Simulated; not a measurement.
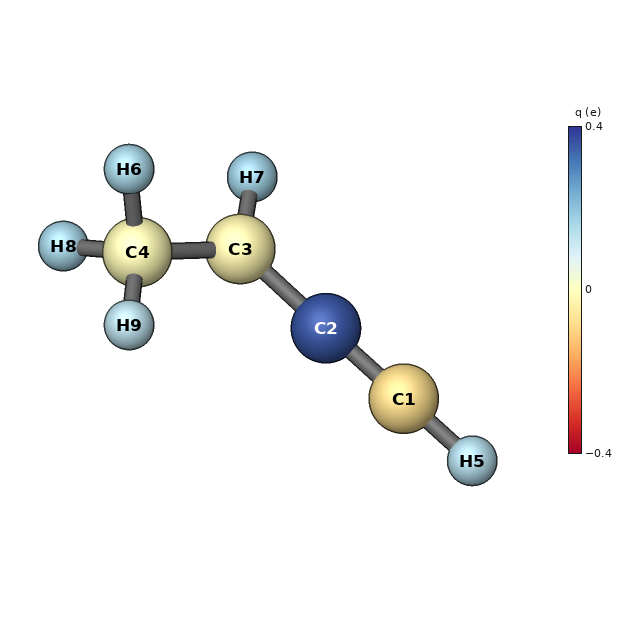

Atoms are coloured by their Mulliken charges. The species has charge +1 and is a spin singlet. Computed geometry: PBE-D4/def2-SVP optimisation. No frequency run is at hand to confirm it as a minimum. Method: RKS PBE-D4/def2-SVP.

Give the Mulliken charges atom by atom.

```csv
atom,value (e)
C1,−0.08
C2,0.35
C3,−0.02
C4,−0.01
H5,0.14
H6,0.16
H7,0.17
H8,0.16
H9,0.13
```

Mulliken values depend strongly on the basis set and can even reverse the polarity of a bond.

Cost: the run behind this (9 atoms in its input) needed 10 s of wall time on 2 threads of Arm Neoverse V2. The host was shared with other jobs. The program was a development build.
